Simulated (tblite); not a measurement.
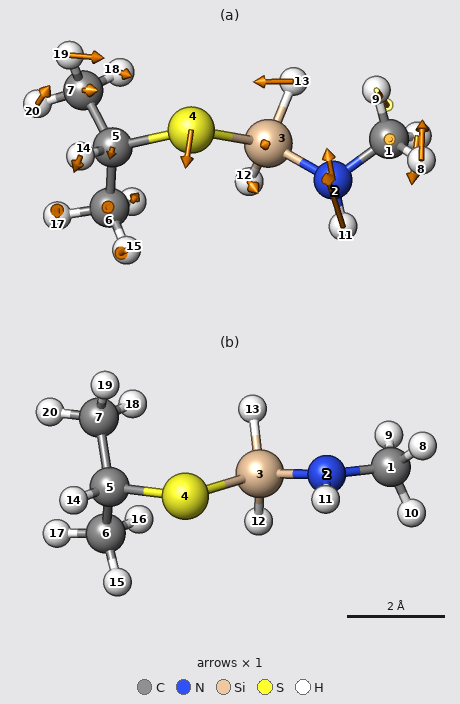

The structure of C4H13NSSi before (top) and after (bottom) a relaxation, at one scale. The orange arrows give the displacements, at their true length.

A ball-and-stick model, seen face on.

Method: GFN2-xTB geometry optimisation, gas phase in tblite. 

> Describe what moved and what it gained.

The energy falls by 16.2 kcal/mol in 210 geometry steps. H11 moves most after the best rigid fit: 1.91 Å. Largest moves by element: H 1.91 Å, S 0.86 Å, N 0.76 Å, C 0.42 Å, Si 0.28 Å. Some distances before and after: N2–Si3 1.779 → 1.705 Å, S4–C5 1.793 → 1.838 Å, C7–H19 1.125 → 1.087 Å, N2–H11 1.036 → 1.009 Å. Bond angles that change, for instance: Si3–S4–C5 114.9° → 105.1°, C1–N2–Si3 113.3° → 122.7°, C5–C7–H19 104.5° → 110.5°. Among other motions, groups turn about N2–Si3 by about 80°, Si3–S4 by about 45°, C5–C7 by about 20°. The run took 1.9 s on 1 thread of Arm Neoverse V1 (shared host).
